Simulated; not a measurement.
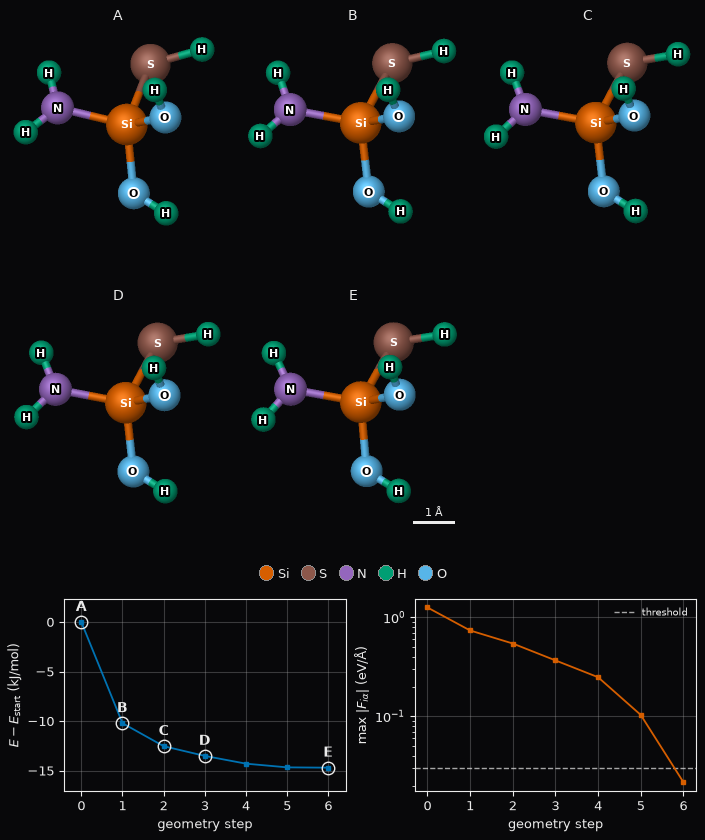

Frames of a relaxation of SiNH₅SO₂, marked on the history of the run. The picture is a ball-and-stick view, seen at a tilt.

The run was meant to prepare an end point of a later path (reaction) calculation, from a guessed geometry; whether the relaxed structure still is that end point isn't judged here.

Computed with RKS BLYP/6-31G. (no spin polarisation; force threshold 0.03 eV/Å; at most 50 steps)

What happens along the run?

Answer. An H atom moves most after the best rigid fit: 0.33 Å. Largest moves by element: H 0.33 Å, S 0.22 Å, O 0.08 Å, Si 0.08 Å, N 0.06 Å. Some distances before and after: S–Si 2.189 → 2.264 Å, H–S 1.395 → 1.391 Å. Bond angles that change, for instance: Si–N–H 113.6° → 123.0°, S–Si–N 95.4° → 104.4°, Si–N–H 127.3° → 121.1°. The energy falls by 14.7 kJ/mol in 6 geometry steps. Largest force component: 1.3 eV/Å at the start, 0.022 eV/Å at the end. The run took 44 s on 1 thread of AMD EPYC 7R43 64-Core Processor (Zen 3), with other jobs on the host, peak memory 0.17 GiB. From step 0 to 1: an H atom moves most (0.19 Å), energy −10.2 kJ/mol. From step 1 to 2: an H atom moves most (0.11 Å), energy −2.32 kJ/mol. From step 2 to 3: an H atom moves most (0.02 Å), energy −0.98 kJ/mol. From step 3 to 6: an H atom moves most (0.10 Å), energy −1.19 kJ/mol.

| step | E − E(0), kJ/mol | largest force component, eV/Å |
| --- | --- | --- |
| 0 | 0.00 | 1.2597 |
| 1 | -10.20 | 0.7379 |
| 2 | -12.52 | 0.5448 |
| 3 | -13.50 | 0.3679 |
| 4 | -14.28 | 0.2487 |
| 5 | -14.66 | 0.1034 |
| 6 | -14.69 | 0.0216 |
